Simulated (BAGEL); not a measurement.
# BHClO (SMILES O[B]Cl) at UHF/6-31G(d) (density fitting with qzvpp-jkfit, spherical functions)

What is the energy change on altering one bond length of BHClO at UHF/6-31G* (density fitting with qzvpp-jkfit, spherical functions)? 

Program for the calculation: BAGEL 1.2.2.

2 further runs of the same task are left out: 1 that didn't finish, 1 set aside as unsound or not needed. Runs told in other sessions of the task aren't counted.

## Step 1: The system as given

BHClO: 4 atoms, total charge 0, spin state doublet. SMILES: `O[B]Cl`. Geometry: relaxed at PBE0-D4/def2-TZVP.

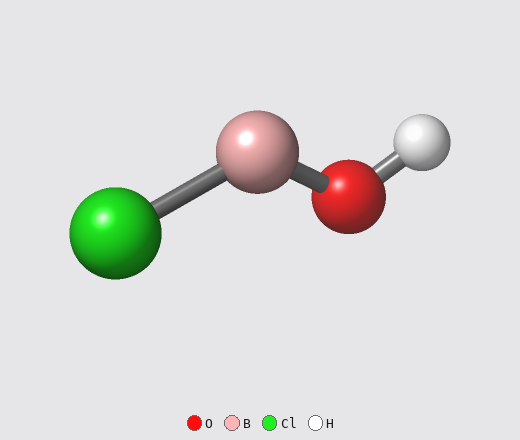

Viewed from a chosen angle; oxygen red, boron pink, chlorine green, hydrogen white.

## Step 2: The energy at UHF/6-31G(d) (density fitting with qzvpp-jkfit, spherical functions)

File input.json:

```json
{ "bagel" : [

{
  "title" : "molecule",
  "basis" : "6-31gs.json",
  "df_basis" : "qzvpp-jkfit",
  "angstrom" : "true",
  "geometry" : [
    { "atom" : "O", "xyz" : [    0.545600,    0.191100,   -0.589300 ] },
    { "atom" : "B", "xyz" : [   -0.429900,    0.065600,    0.312600 ] },
    { "atom" : "Cl", "xyz" : [   -0.557200,   -1.323200,    1.352900 ] },
    { "atom" : "H", "xyz" : [    0.497000,    1.006200,   -1.096500 ] }
  ]
},
{ "title" : "uhf", "nopen" : 1 },
{ "title" : "print", "file" : "orbitals.molden", "orbitals" : "true" }

]}
```

The basis set 6-31G* is read from a file made from the Basis Set Exchange's data (not shown).

On the command line:

```
$ BAGEL_NUM_THREADS=1 BAGEL input.json > input.out
```

The log of the run:

```text
* using 1 threads per process

  ===============================================================
  ===============================================================

  *** Geometry ***

  { "atom" : "O", "xyz" : [      1.031035,      0.361127,     -1.113616 ] },
  { "atom" : "B", "xyz" : [     -0.812393,      0.123966,      0.590728 ] },
  { "atom" : "Cl", "xyz" : [     -1.052955,     -2.500486,      2.556610 ] },
  { "atom" : "H", "xyz" : [      0.939194,      1.901442,     -2.072085 ] },

  Number of auxiliary basis functions:      298

  Since a DF basis is specified, we compute 2- and 3-index integrals:
    o Being stored without compression. Storage requirement is 0.005 GB

  Number of basis functions:       48
  Number of electrons      :       31

    * METHOD: MOLECULE                             0.07

  *** Open-shell HF ***

  === Nuclear Repulsion ===
    76.6997254512

      * DIIS with orbital gradients will be used.

  === UHF iteration (6-31gs.json) ===
      0       -559.48368456          0.05360070           0.02
      1       -559.58071496          0.03633037           0.02
      2       -559.61436609          0.02343152           0.02
      3       -559.63562811          0.00180848           0.02
      4       -559.63669388          0.00051329           0.02
      5       -559.63681946          0.00018143           0.02
      6       -559.63684997          0.00005135           0.02
      7       -559.63685678          0.00001967           0.02
      8       -559.63685843          0.00000826           0.02
      9       -559.63685888          0.00000311           0.02
     10       -559.63685894          0.00000099           0.02
     11       -559.63685895          0.00000056           0.02
     12       -559.63685895          0.00000032           0.02
     13       -559.63685896          0.00000023           0.02
     14       -559.63685896          0.00000010           0.02
     15       -559.63685896          0.00000003           0.02
     16       -559.63685896          0.00000001           0.02
    * SCF iteration converged.

    * S^2 (UHF) is 0.7536

    * Permanent dipole moment:
           (    0.005478,    -0.906447,     0.604752) a.u.

    * METHOD: UHF                                  0.46

    * METHOD: PRINT                                0.01

  ===============================================================
```

Wall time 0.66 s (1 thread of Arm Neoverse V1, shared host).

## Step 3: The distorted shape, same level

File input.json:

```json
{ "bagel" : [

{
  "title" : "molecule",
  "basis" : "6-31gs.json",
  "df_basis" : "qzvpp-jkfit",
  "angstrom" : true,
  "geometry" : [
    { "atom" : "O", "xyz" : [       0.564697,       0.399447,      -0.745365 ] },
    { "atom" : "B", "xyz" : [      -0.410803,       0.273947,       0.156535 ] },
    { "atom" : "Cl", "xyz" : [      -0.557200,      -1.323200,       1.352900 ] },
    { "atom" : "H", "xyz" : [       0.516097,       1.214547,      -1.252565 ] }
  ]
},

{ "title" : "uhf", "nopen" : 1 },

{ "title" : "print", "file" : "orbitals.molden", "orbitals" : true }

]}
```

The basis set 6-31G* is read from a file made from the Basis Set Exchange's data (not shown).

On the command line:

```
$ BAGEL_NUM_THREADS=1 BAGEL input.json > input.out
```

The log of the run:

```text
* using 1 threads per process

  ===============================================================
  ===============================================================

  *** Geometry ***

  { "atom" : "O", "xyz" : [      1.067123,      0.754845,     -1.408536 ] },
  { "atom" : "B", "xyz" : [     -0.776305,      0.517685,      0.295808 ] },
  { "atom" : "Cl", "xyz" : [     -1.052955,     -2.500486,      2.556610 ] },
  { "atom" : "H", "xyz" : [      0.975282,      2.295161,     -2.367005 ] },

  Number of auxiliary basis functions:      298

  Since a DF basis is specified, we compute 2- and 3-index integrals:
    o Being stored without compression. Storage requirement is 0.005 GB

  Number of basis functions:       48
  Number of electrons      :       31

    * METHOD: MOLECULE                             0.07

  *** Open-shell HF ***

  === Nuclear Repulsion ===
    70.9881118117

      * DIIS with orbital gradients will be used.

  === UHF iteration (6-31gs.json) ===
      0       -559.45703928          0.05425183           0.02
      1       -559.55868057          0.03728311           0.02
      2       -559.59494835          0.02425124           0.02
      3       -559.61776106          0.00200844           0.02
      4       -559.61937248          0.00082656           0.02
      5       -559.61966939          0.00032190           0.02
      6       -559.61975912          0.00009352           0.02
      7       -559.61977898          0.00003887           0.02
      8       -559.61978492          0.00002210           0.02
      9       -559.61978706          0.00001332           0.02
     10       -559.61978769          0.00000507           0.02
     11       -559.61978771          0.00000170           0.02
     12       -559.61978772          0.00000065           0.02
     13       -559.61978772          0.00000032           0.02
     14       -559.61978772          0.00000016           0.02
     15       -559.61978772          0.00000009           0.02
     16       -559.61978772          0.00000006           0.02
     17       -559.61978772          0.00000003           0.02
     18       -559.61978772          0.00000001           0.02
     19       -559.61978772          0.00000000           0.02
    * SCF iteration converged.

    * S^2 (UHF) is 0.7566

    * Permanent dipole moment:
           (   -0.070972,    -1.348873,     0.966240) a.u.

    * METHOD: UHF                                  0.54

    * METHOD: PRINT                                0.01

  ===============================================================
```

Run time: 0.74 s. Hardware: 1 thread of Arm Neoverse V1, shared host.

## Step 4: Results

Level: UHF/6-31G* (density fitting with qzvpp-jkfit, spherical functions).

| quantity | value |
| --- | --- |
| first shape: total energy | -559.63686 Eh |
| first shape: dipole moment | 2.77 D |
| first shape: ⟨S²⟩ | 0.754 |
| distorted shape: total energy | -559.61979 Eh |
| distorted shape: dipole moment | 4.22 D |
| distorted shape: ⟨S²⟩ | 0.757 |
| energy change with the B2–Cl3 bond stretched from 1.740 to 2.001 Å | 0.465 eV |

What this shows: With the B2–Cl3 bond stretched from 1.740 to 2.001 Å the energy rises by 0.46 eV (44.8 kJ/mol). The first shape isn't relaxed at this level, so the change isn't measured from a minimum.
